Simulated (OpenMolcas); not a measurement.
**NBrO: single-point calculation (part 1 of 2)**

- system: NBrO (nitrosyl bromide)
- method: CASPT2/ANO-R1, sfX2C (OpenMolcas 26.06)

The geometry comes from this level: GFN2-xTB.

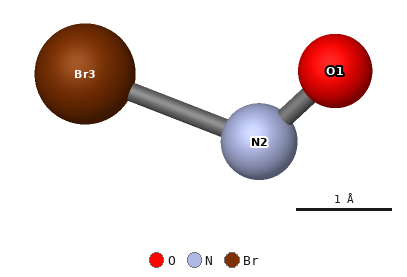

*The structure as given in the input (ball-and-stick view, seen at a tilt; atoms are numbered from 1 in the order of the input).*

Bond lengths as drawn: Br–N 1.98 Å and N–O 1.16 Å.

### Input file
```
&GATEWAY
 COORD
 3
 angstrom
 O        0.940720      -0.638530       0.448830
 N       -0.074760      -0.582070      -0.103500
 Br      -0.865960       1.220600      -0.345330
 BASIS = ANO-R1
 GROUP = NoSym

&SEWARD

&RASSCF
 FILEORB = $CurrDir/step2.RasOrb
 SPIN = 1
 NACTEL = 18 0 0
 INACTIVE = 16
 RAS2 = 12
 ORBLISTING = Nothing
 ORBAPPEAR = Compact

&CASPT2
 IMAGINARY = 0.2
 FROZEN = 11
```

Launch command:
```bash
export MOLCAS_MEM=1860
pymolcas step9.inp > step9.log
```

### The program's output
```
--- Start Module: gateway ---

                                              &GATEWAY

                       available to each process: 1.9 GB of memory, 1 thread

++    Symmetry information:
      ---------------------

                    Character Table for C1

                             E
                    a        1  x, y, xy, Rz, z, xz, Ry, yz, Rx, I
--

++    Basis set information:
      ----------------------

      Basis set label: O.ANO-R...3S2P1D.

      Electronic valence basis set:
      ------------------
      Associated Effective Charge   8.000000 au
      Associated Actual Charge      8.000000 au
      Nuclear Model: Finite nucleus - Gaussian distribution
        Gaussian exponent, Xi/bohr**(-2):  5.86314E+08

      Shell  nPrim  nBasis  Cartesian Spherical Contaminant
         s      13       3        X
         p       8       2        X
         d       4       1                 X

      Basis set label: N.ANO-R...3S2P1D.

      Electronic valence basis set:
      ------------------
      Associated Effective Charge   7.000000 au
      Associated Actual Charge      7.000000 au
      Nuclear Model: Finite nucleus - Gaussian distribution
        Gaussian exponent, Xi/bohr**(-2):  6.28656E+08

      Shell  nPrim  nBasis  Cartesian Spherical Contaminant
         s      13       3        X
         p       8       2        X
         d       4       1                 X

      Basis set label: BR.ANO-R...5S4P3D1F.

      Electronic valence basis set:
      ------------------
      Associated Effective Charge  35.000000 au
      Associated Actual Charge     35.000000 au
      Nuclear Model: Finite nucleus - Gaussian distribution
        Gaussian exponent, Xi/bohr**(-2):  2.43055E+08

      Shell  nPrim  nBasis  Cartesian Spherical Contaminant
         s      21       5        X
         p      15       4        X
         d       9       3                 X
         f       7       1                 X
--

++    Molecular structure info:
      -------------------------

                    ************************************************
                    **** Cartesian Coordinates / bohr, angstrom ****
                    ************************************************

     Center  Label                x              y              z                     x              y              z
        1      O1               1.777703      -1.206647       0.848166              0.940720      -0.638530       0.448830
        2      N2              -0.141276      -1.099953      -0.195587             -0.074760      -0.582070      -0.103500
        3      BR3             -1.636427       2.306600      -0.652579             -0.865960       1.220600      -0.345330

                    ***************************************
                    *    InterNuclear Distances / bohr    *
                    ***************************************

               1 O1            2 N2            3 BR3
    1 O1       0.000000
    2 N2       2.187072        0.000000
    3 BR3      5.123614        3.748189        0.000000

                    *******************************************
                    *    InterNuclear Distances / angstrom    *
                    *******************************************

               1 O1            2 N2            3 BR3
    1 O1       0.000000
    2 N2       1.157349        0.000000
    3 BR3      2.711300        1.983456        0.000000
--

            Nuclear Potential Energy            145.61883580 au

--- Stop Module: gateway /rc=_RC_ALL_IS_WELL_ ---

--- Start Module: seward ---

                                              &SEWARD

                       available to each process: 1.9 GB of memory, 1 thread

               SEWARD will generate:
                  Multipole Moment integrals up to order  2
                  Kinetic Energy integrals
                  Nuclear Attraction integrals (finite nuclei - Gaussian type)
                  One-Electron Hamiltonian integrals
                  Velocity integrals
                  Relativistic X2C integrals
                  Orbital angular momentum around ( -0.9428   1.3527  -0.3734 )
                  Velocity quadrupole around ( -0.9428   1.3527  -0.3734 )
                  Atomic mean-field integrals
                  Two-Electron Repulsion integrals

                   Integrals are discarded if absolute value <: 1.00E-14
                   Integral cutoff threshold is set to       <: 1.00E-16

            Nuclear Potential Energy            145.61883580 au

      Basis set specifications :
      Symmetry species         a
      Basis functions           67

--- Stop Module: seward /rc=_RC_ALL_IS_WELL_ ---
--- Module seward spent 9 seconds ---

--- Start Module: rasscf ---

                                              &RASSCF

                       available to each process: 1.9 GB of memory, 1 thread

      Header of the ONEINT file:
      --------------------------

      OrdInt status: non-squared

      Cartesian coordinates in angstrom:
      -----------------------------------------------------
      No.  Label        X            Y            Z
      -----------------------------------------------------
       1   O1         0.94072000  -0.63853000   0.44883000
       2   N2        -0.07476000  -0.58207000  -0.10350000
       3   BR3       -0.86596000   1.22060000  -0.34533000
      -----------------------------------------------------
      Nuclear repulsion energy =  145.61883580

++    Wave function specifications:
      -----------------------------

      Number of closed shell electrons          32
      Number of electrons in active shells      18
      Max number of holes in RAS1 space          0
      Max nr of electrons in RAS3 space          0
      Number of inactive orbitals               16
      Number of active orbitals                 12
      Number of secondary orbitals              39
      Spin quantum number                      0.0
      State symmetry                             1
--

++    Orbital specifications:
      -----------------------

      Symmetry species                           1
                                                 a
      Frozen orbitals                            0
      Inactive orbitals                         16
      Active orbitals                           12
      RAS1 orbitals                              0
      RAS2 orbitals                             12
      RAS3 orbitals                              0
      Secondary orbitals                        39
      Deleted orbitals                           0
      Number of basis functions                 67
--

++    CI expansion specifications:
      ----------------------------

      Number of CSFs                         15730
      Number of spin combinations            24310
      Number of determinants                 48400
      Number of root(s) required                 1
      Root chosen for geometry opt.              1
      CI root used                               1

      highest root included in the CI            1
      max. size of the explicit Hamiltonian    200
--

++    Optimization specifications:
      ----------------------------

      RASSCF algorithm: Conventional
      Maximum number of macro iterations       200
      Maximum number of SX iterations          100
      Threshold for RASSCF energy            1.000E-08
      Threshold for max MO rotation          1.000E-01
      Threshold for max BLB element          1.000E-04
      Level shift parameter                  5.000E-01
      Make Quasi-Newton update
--

      The MO-coefficients are taken from the file:
      step2.RasOrb
      Title: RASSCF average (pseudo-natural) orbitals

      Total molecular charge    0.00

      ************************************************************************************************************************
      *                                            Wave function control section                                             *
      ************************************************************************************************************************

                                         RASSCF iterations: Energy and convergence statistics
                                         ----------------------------------------------------

          iter iter root      energy       change     param      element    value   shift minimum  type update hh:mm:ss
 Nr of preliminary CI iterations:   6
      Total energies have been shifted. Add                -2000.00 au
        1   1    6    1  -733.99179987    0.00E+00   5.47E-04   24  43 1 -4.78E-04*  0.00   0.00    SX    NO    0:00:02
        2   1    5    1  -733.99180020   -3.34E-07*  1.72E-04   24  43 1 -5.56E-05   0.00   0.00    SX    NO    0:00:00
        3   1    5    1  -733.99180021   -1.16E-08*  4.91E-05   24  34 1  9.60E-06   0.00   0.00    SX    NO    0:00:00
        4   7    6    1  -733.99180553   -5.32E-06*  5.05E-04   24  43 1  3.46E-04*  0.00   0.00    SX    NO    0:00:01
        5   3    5    1  -733.99180576   -2.29E-07*  2.28E-04   24  43 1  1.17E-04*  0.00   1.45    LS   YES    0:00:01
        6   4    5    1  -733.99180578   -2.64E-08*  5.71E-05    6  27 1 -5.28E-05   0.00   1.03    QN   YES    0:00:01
        7   1    4    1  -733.99180579   -6.89E-09   2.05E-05   14  57 1 -9.79E-06   0.00   1.15    QN   YES    0:00:00
      Convergence after  7 iterations
        8   1    4    1  -733.99180579   -4.07E-10   2.05E-05   15  56 1 -5.21E-06   0.00   1.15    QN   YES    0:00:00

      ************************************************************************************************************************
                                                      Wave function printout:
                       occupation of active orbitals, and spin coupling of open shells (u,d: Spin up or down)
      ************************************************************************************************************************

      Note: transformation to natural orbitals
      has been made, which may change the order of the CSFs.

      printout of CI-coefficients larger than  0.05 for root  1
      energy=   -2733.991806
      conf/sym  111111111111     Coeff  Weight
             1  222222222000  -0.94525 0.89349
            20  2222222uudd0   0.07126 0.00508
            31  222222220020   0.16464 0.02710
          1436  222220222200   0.14438 0.02085
          1556  2222ud222u0d  -0.06618 0.00438
          1647  222u2d222ud0   0.08061 0.00650
          2121  222202222002   0.05730 0.00328
          2596  222022222020   0.05279 0.00279
          3651  2222uu222d0d  -0.07019 0.00493
          3746  222u2u222dd0   0.07106 0.00505
          4186  222uu22220dd   0.05155 0.00266

      Natural orbitals and occupation numbers for root  1
      sym 1:   1.997670   1.999631   1.992373   1.971085   1.973994   1.926274   1.999674   1.988847   1.926479   0.092275
               0.103005   0.028693
```

Cost: the OpenMolcas run behind this (3 atoms in its input) took 72 s of wall time on one thread of Intel Xeon Platinum 8259CL (Skylake/Cascade Lake). The host was shared with other jobs, which can slow a run.
